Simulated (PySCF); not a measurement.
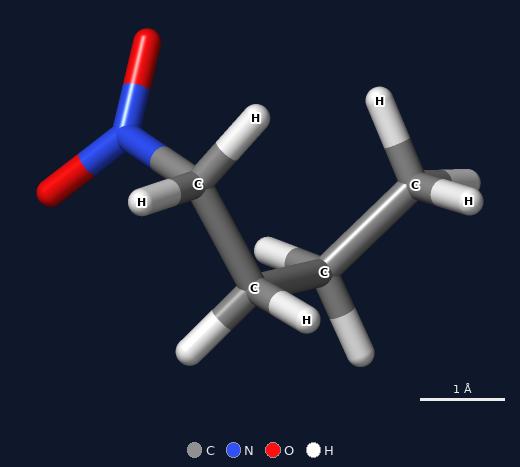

*The structure (stick view, seen at a tilt).*

**Run report: C4H9NO2, core-level calculation**

System: C4H9NO2.
Method: delta-SCF UKS SCAN, pcX-2 on the ionised atom, pcseg-1 elsewhere, spin-free X2C (PySCF 2.14.0).

Figures and captions count atoms from 1; the log counts them from 0 in places.

**Input file**
```
{"job": {"kind": "xps"}, "charge": 0, "multiplicity": 1}
C     -1.693202     0.509196     0.649225
C     -0.895562    -0.767712     0.430769
C      0.045140    -0.734275    -0.770487
C      1.056816     0.397950    -0.747387
N      1.877377     0.335303     0.501570
O      1.820907     1.276812     1.258351
O      2.529354    -0.668517     0.672389
H     -2.255007     0.794404    -0.255494
H     -1.042184     1.352773     0.926295
H     -2.420451     0.383728     1.464952
H     -0.310851    -0.999297     1.338379
H     -1.581030    -1.620876     0.299278
H      0.592975    -1.686385    -0.842778
H     -0.532946    -0.626458    -1.704221
H      0.596163     1.392137    -0.757471
H      1.770254     0.310498    -1.578714
```

The first line tells a small driver script what to run in PySCF; the rest is the geometry in Å.

Run on 1 CPU thread, shared host.

Launched with:
```bash
OMP_NUM_THREADS=1 python <driver script> task.json out
```

**Log**
```
ground state, core basis on atom 0 (C), 174 functions
  cycle   1  E = -362.69547996  |g| = 1.08e+00
  cycle   2  E = -362.10875293  |g| = 2.12e+00
  cycle   3  E = -362.92004018  |g| = 1.70e-01
  cycle   4  E = -362.92473677  |g| = 1.08e-01
  cycle   5  E = -362.92651789  |g| = 6.65e-02
  cycle   6  E = -362.92732974  |g| = 2.39e-02
  cycle   7  E = -362.92744926  |g| = 3.74e-03
  cycle   8  E = -362.92745080  |g| = 9.11e-04
  cycle   9  E = -362.92745105  |g| = 2.96e-04
  E(ground) = -362.94834626 Eh
hole in C 1s of atom 0
  cycle   1  E = -351.68370045  |g| = 1.50e+00
[... 104 cycles left out ...]
  cycle   3  E = -342.50559865  |g| = 1.26e+00
  cycle   4  E = -342.92083510  |g| = 7.77e-01
  cycle   5  E = -343.14135520  |g| = 1.55e-01
  cycle   6  E = -343.14697453  |g| = 1.17e-01
  cycle   7  E = -343.15434861  |g| = 2.23e-02
  cycle   8  E = -343.15451499  |g| = 8.14e-03
  cycle   9  E = -343.15454620  |g| = 2.45e-03
  cycle  10  E = -343.15455095  |g| = 9.12e-04
  cycle  11  E = -343.15455143  |g| = 5.78e-04
  cycle  12  E = -343.15455233  |g| = 3.33e-04
  E(ion) = -343.17349386 Eh   <S^2> = 0.7705   hole on atom = 1.000   binding energy = 538.907 eV
```

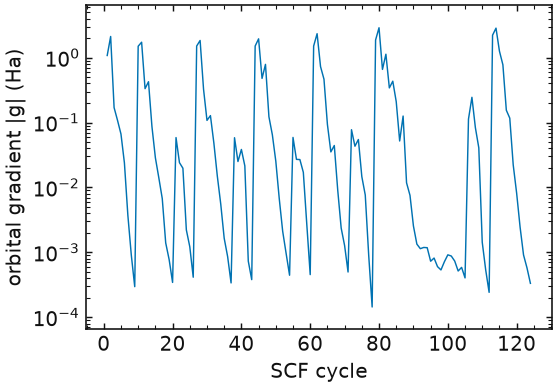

*Convergence of the self-consistent field: orbital gradient |g| against the SCF cycle.*

All cycles printed in the log are drawn one after another.

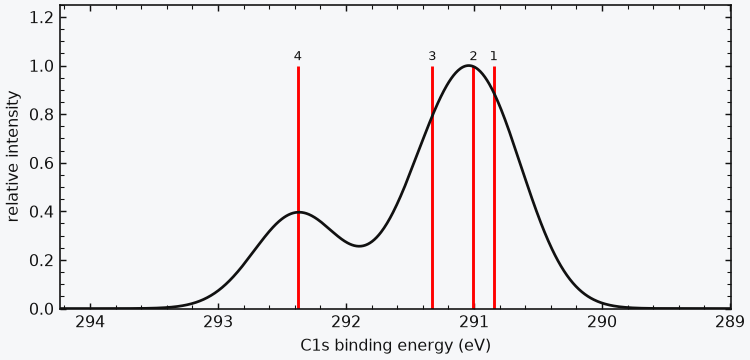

*C1s binding energies by ΔSCF of the atoms computed, labelled by atom number, with a Gaussian envelope of 0.8 eV full width.*

They run from 290.85 eV (atom 1) to 292.38 eV (atom 4).

**Summary**

- outcome: converged
- wall time: 59 s
- peak memory: 0.71 GiB

Hardware: one thread of Intel Xeon Platinum 8488C. The machine was shared with other jobs.
